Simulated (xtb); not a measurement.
# CH5BS (BH2(SMe)): GFN0-xTB

Aim: the energy change on altering one bond length of CH5BS (BH2(SMe)) at GFN0-xTB, from 2 runs. 

Program for the calculation: xtb 6.7.1.

13 further runs of the same task are left out: 13 set aside as unsound or not needed.

### 1 The structure to begin with

CH5BS: 8 atoms, total charge 0, spin state singlet. SMILES: `[H]B([H])SC`. Geometry: relaxed at GFN2-xTB.

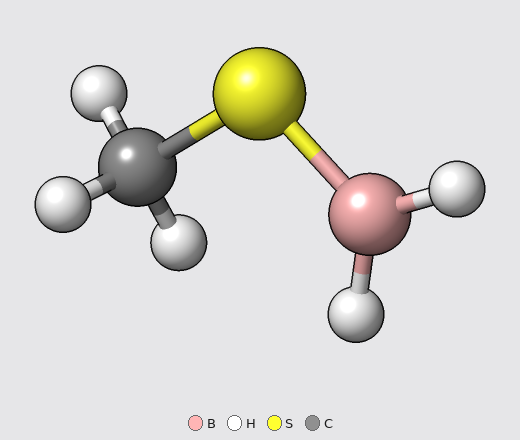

The structure, seen from a chosen angle (boron pink, hydrogen white, sulfur yellow, carbon grey).

### 2 Energy and gradient at GFN0-xTB

input.xyz reads:

```xyz
8

B      0.50482000     1.07652000    -1.03997000
H      1.39285000     1.12167000    -0.28215000
H      0.46119000     1.73603000    -2.00113000
S     -0.82374000    -0.02099000    -0.78141000
C     -0.43152000    -0.85595000     0.80017000
H      0.64188000    -0.89196000     0.94601000
H     -0.84065000    -1.85889000     0.74988000
H     -0.90482000    -0.30643000     1.60859000
```

On the command line:

```console
$ xtb input.xyz --grad --gfn 0 | tee out.txt
```

Log, shortened:

```text
* xtb version 6.7.1
[...]
          :  # basis functions                  28          :
[...]
          :  # electrons                        18          :
[...]
 Zeroth order Hamiltonian       ...        0 min,  0.000 sec ( 12.824%)
[...]
         ::                     SUMMARY                     ::
         :::::::::::::::::::::::::::::::::::::::::::::::::::::
         :: total energy              -9.493629885725 Eh    ::
         :: gradient norm              0.015159680467 Eh/a0 ::
         :: HOMO-LUMO gap              4.737147191117 eV    ::
         ::.................................................::
         :: H0 energy                 -9.595823884907 Eh    ::
         :: repulsion energy           0.113479041888 Eh    ::
         :: electrostat energy        -0.009855633338 Eh    ::
         :: -> Gsolv                   0.000000000000 Eh    ::
         ::    -> Gsasa                0.000000000000 Eh    ::
         ::    -> Gshift               0.000000000000 Eh    ::
         :: dispersion energy         -0.001429409357 Eh    ::
         :: short-range corr.         -0.000000000011 Eh    ::
         :: add. restraining           0.000000000000 Eh    ::
         :: total charge               0.000000000000 e     ::
         :::::::::::::::::::::::::::::::::::::::::::::::::::::
[...]
         9        2.0000           -0.4142213             -11.2715 (HOMO)
        10                         -0.2401343              -6.5344 (LUMO)
[...]
     #   Z          covCN         q      C6AA      α(0)
     1   5 B        2.781    -0.141    41.053    10.446
     2   1 H        0.940     0.070     2.087     2.258
     3   1 H        0.940     0.070     2.088     2.259
     4  16 S        1.870     0.007   138.225    19.823
     5   6 C        3.743    -0.384    32.271     8.201
     6   1 H        0.925     0.126     1.567     1.957
     7   1 H        0.925     0.126     1.563     1.955
     8   1 H        0.925     0.126     1.563     1.955
[...]
     #   Z sym  total        # sym  WBO       # sym  WBO       # sym  WBO
 ---------------------------------------------------------------------------
     1   5 B    2.959 --     4 S    1.162     2 H    0.882     3 H    0.880
     2   1 H    0.883 --     1 B    0.882
     3   1 H    0.885 --     1 B    0.880
     4  16 S    2.177 --     1 B    1.162     5 C    1.000
     5   6 C    3.969 --     4 S    1.000     6 H    0.979     7 H    0.979
                             8 H    0.978
     6   1 H    0.979 --     5 C    0.979
     7   1 H    0.986 --     5 C    0.979
     8   1 H    0.988 --     5 C    0.978
 ---------------------------------------------------------------------------
[...]
          | TOTAL ENERGY               -9.493629885725 Eh   |
          | GRADIENT NORM               0.015159680467 Eh/α |
          | HOMO-LUMO GAP               4.737147191117 eV   |
           -------------------------------------------------
[...]
```

Standard error:

```text
normal termination of xtb
```

Wall time 0.025 s (1 thread of Intel Xeon 6975P-C (Granite Rapids), shared host).

### 3 The distorted shape

coord reads:

```
$coord angs
     0.3871620     1.3269900    -1.5144100  B
     1.2751920     1.3721400    -0.7565900  H
     0.3435320     1.9865000    -2.4755700  H
    -0.9413980     0.2294800    -1.2558500  S
    -0.4315200    -0.8559500     0.8001700  C
     0.6418800    -0.8919600     0.9460100  H
    -0.8406500    -1.8588900     0.7498800  H
    -0.9048200    -0.3064300     1.6085900  H
$end
```

On the command line:

```console
$ xtb coord --gfn 0 --grad | tee run.log
```

Log, shortened:

```text
* xtb version 6.7.1
[...]
          :  # basis functions                  28          :
[...]
          :  # electrons                        18          :
[...]
 Zeroth order Hamiltonian       ...        0 min,  0.000 sec ( 13.759%)
[...]
         ::                     SUMMARY                     ::
         :::::::::::::::::::::::::::::::::::::::::::::::::::::
         :: total energy              -9.451089755370 Eh    ::
         :: gradient norm              0.048664166186 Eh/a0 ::
         :: HOMO-LUMO gap              2.625690361703 eV    ::
         ::.................................................::
         :: H0 energy                 -9.542821958791 Eh    ::
         :: repulsion energy           0.107400287570 Eh    ::
         :: electrostat energy        -0.014243485271 Eh    ::
         :: -> Gsolv                   0.000000000000 Eh    ::
         ::    -> Gsasa                0.000000000000 Eh    ::
         ::    -> Gshift               0.000000000000 Eh    ::
         :: dispersion energy         -0.001424598879 Eh    ::
         :: short-range corr.         -0.000000000000 Eh    ::
         :: add. restraining           0.000000000000 Eh    ::
         :: total charge               0.000000000000 e     ::
         :::::::::::::::::::::::::::::::::::::::::::::::::::::
[...]
         9        2.0000           -0.4220287             -11.4840 (HOMO)
        10                         -0.3255364              -8.8583 (LUMO)
[...]
     #   Z          covCN         q      C6AA      α(0)
     1   5 B        2.781    -0.123    40.436    10.368
     2   1 H        0.940     0.079     1.990     2.205
     3   1 H        0.940     0.078     2.003     2.213
     4  16 S        1.355    -0.046   140.629    20.033
     5   6 C        3.228    -0.469    43.494    10.687
     6   1 H        0.925     0.158     1.336     1.807
     7   1 H        0.925     0.162     1.313     1.792
     8   1 H        0.925     0.161     1.322     1.798
[...]
          | TOTAL ENERGY               -9.451089755370 Eh   |
          | GRADIENT NORM               0.048664166186 Eh/α |
          | HOMO-LUMO GAP               2.625690361703 eV   |
           -------------------------------------------------
[...]
```

Standard error:

```text
normal termination of xtb
```

Run time: 0.025 s. Hardware: 1 thread of Intel Xeon 6975P-C (Granite Rapids), shared host.

### 4 Results

At GFN0-xTB:

| quantity | value |
| --- | --- |
| first shape: total energy | -9.49363 Eh |
| first shape: dipole moment | 1.74 D |
| first shape: HOMO energy | -11.27 eV |
| first shape: LUMO energy | -6.53 eV |
| first shape: HOMO–LUMO gap | 4.74 eV |
| first shape: dispersion energy | -3.75 kJ/mol |
| first shape: largest force on an atom | 0.567 eV/Å |
| first shape: mean polarisability (D4 model) | 48.9 bohr³ |
| distorted shape: total energy | -9.45109 Eh |
| distorted shape: dipole moment | 1.66 D |
| distorted shape: HOMO energy | -11.48 eV |
| distorted shape: LUMO energy | -8.86 eV |
| distorted shape: HOMO–LUMO gap | 2.63 eV |
| distorted shape: dispersion energy | -3.74 kJ/mol |
| distorted shape: largest force on an atom | 2.046 eV/Å |
| distorted shape: mean polarisability (D4 model) | 50.9 bohr³ |
| energy change with the S4–C5 bond stretched from 1.831 to 2.380 Å | 1.158 eV |

What this shows: With the S4–C5 bond stretched from 1.831 to 2.380 Å the energy rises by 1.16 eV (27 kcal/mol). The first shape isn't relaxed at this level, so the change isn't measured from a minimum. The largest force (first shape) is 0.57 eV/Å: the shape isn't a stationary point for this species at this level.
